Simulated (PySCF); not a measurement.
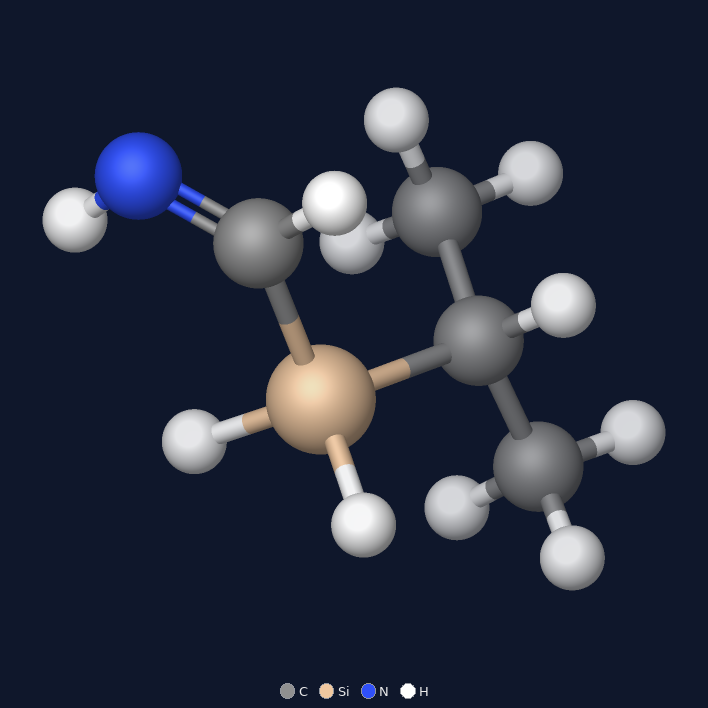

The computed structure is the end point of a PBE0-D3(BJ)/def2-SVP optimisation. No frequency run is at hand to confirm it as a minimum. Program: PySCF 2.14.0.

At this fixed geometry, give HOMO energy (eV), HOMO–LUMO gap (eV) at these levels: BHandHLYP/aug-pcX-1 (pcseg-1 on H) (def2-SVPD on Si); CAM-B3LYP/def2-SVPD; CAM-B3LYP/def2-SVPD in chloroform (IEF-PCM); PBE0/pcSseg-1; PBE0/pcSseg-1 in chloroform (IEF-PCM); PBE0/pcSseg-1 in tetrahydrofuran (IEF-PCM); ωB97X-D/pcSseg-1.

```json
{"level": "BHandHLYP/aug-pcX-1 (pcseg-1 on H) (def2-SVPD on Si)", "HOMO energy (eV)": "−8.54", "HOMO–LUMO gap (eV)": "8.68"}
{"level": "CAM-B3LYP/def2-SVPD", "HOMO energy (eV)": "−8.55", "HOMO–LUMO gap (eV)": "8.79"}
{"level": "CAM-B3LYP/def2-SVPD in chloroform (IEF-PCM)", "HOMO energy (eV)": "−8.60", "HOMO–LUMO gap (eV)": "8.87"}
{"level": "PBE0/pcSseg-1", "HOMO energy (eV)": "−7.08", "HOMO–LUMO gap (eV)": "6.25"}
{"level": "PBE0/pcSseg-1 in chloroform (IEF-PCM)", "HOMO energy (eV)": "−7.13", "HOMO–LUMO gap (eV)": "6.32"}
{"level": "PBE0/pcSseg-1 in tetrahydrofuran (IEF-PCM)", "HOMO energy (eV)": "−7.15", "HOMO–LUMO gap (eV)": "6.33"}
{"level": "ωB97X-D/pcSseg-1", "HOMO energy (eV)": "−8.99", "HOMO–LUMO gap (eV)": "9.99"}
```

Cost: 7 timed runs behind this (inputs of 17 atoms) took 36 s to 4.5 min of wall time each (median 43 s), on one thread of Intel Xeon at 2.7 GHz. Of these: PBE0/pcSseg-1 NMR shielding (3 runs), 36 to 51 s each; wB97X-D/pcSseg-1 NMR shielding, 37 s; TDDFT CAM-B3LYP/def2-SVPD (2 runs), 53 s to 4.5 min each. This isn't a like-for-like benchmark. The hosts were shared with other jobs, which can slow a run.
